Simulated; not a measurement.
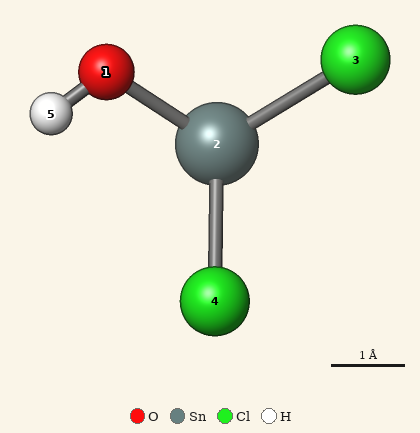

**Figure 1.** The structure (ball-and-stick view, seen on its broad side; atoms are numbered from 1 in the order of the input). Sticks mark near contacts. Bond lengths as drawn: Cl–Sn 2.36 to 2.38 Å, H–O 0.97 Å and O–Sn 1.99 Å.

Run report: SnHCl₂O, single-point calculation

- system: SnHCl₂O, multiplicity 2
- method: r2SCAN/def2-SVP, UKS, core potentials def2-SVP

The geometry was optimised with PBE0/def2-SVP.

## Input
```yaml
crystal:
  periodic: [false, false, false]
  atoms:
    - symbol: O
      position_ang: [-0.596291, 0.619394, 1.339142]
    - symbol: Sn
      position_ang: [0.347776, -0.124122, -0.246973]
    - symbol: Cl
      position_ang: [1.953028, -1.602413, 0.659212]
    - symbol: Cl
      position_ang: [-1.262917, -1.359118, -1.483386]
    - symbol: H
      position_ang: [-1.504296, 0.876260, 1.125104]
basis:
  gaussian:
    orbitals: def2-SVP
magnetization:
  spin_polarized: true
  initial_magnetization: 1
hamiltonian:
  xc: {name: r2SCAN}
```

Launch command:
```bash
dft run in.yaml --threads 1 --pin off --max-ram 3480MiB --events-out events.jsonl --progress --plain --runs-dir runs
```

## Output
```
Functional definition: r2SCAN
  name "r2SCAN"
  parameter k0 = 0.174
  parameter k1 = 0.065
  parameter a1 = 4.9479
  exchange = r2scan_x(k0 = k0, k1 = k1, a1 = a1)
  correlation = r2scan_c
882 factors; their error is unknown
mean field evaluation 1: about -32926.1535 eV, gradient 4.0e1 eV
mean field evaluation 2: about -32833.6600 eV, gradient 1.3e2 eV
mean field evaluation 4: about -32931.4288 eV, gradient 1.3e1 eV
mean field evaluation 8: about -32932.4743 eV, gradient 1.7e-1 eV
mean field evaluation 16: about -32932.4415 eV, gradient 4.7e-4 eV
mean field -32932.44146510 eV, -1210.2449014320 hartree, gradient 4.3e-5 eV, S^2 0.754437; 0 other end points of the search recorded, 0 dependent functions left out
reference -32932.44147611 eV, -1210.2449018365 hartree; 33, 32 occupied and 48, 49 virtual orbitals, 882 factors
Total energy: -32932.44147611 eV, -1210.2449018365 hartree
```

## Results in brief

| quantity | value |
| --- | --- |
| outcome | converged |
| total energy | −1210.244902 hartree |
| basis functions | 81 |
| ⟨S²⟩ | 0.754 |
| SCF solution under orbital rotations | stable |
| hardware | 1 thread of Arm Neoverse N1, 24 GiB of memory available, shared host |
| wall time | 16 s |
| peak memory | 0.18 GiB |
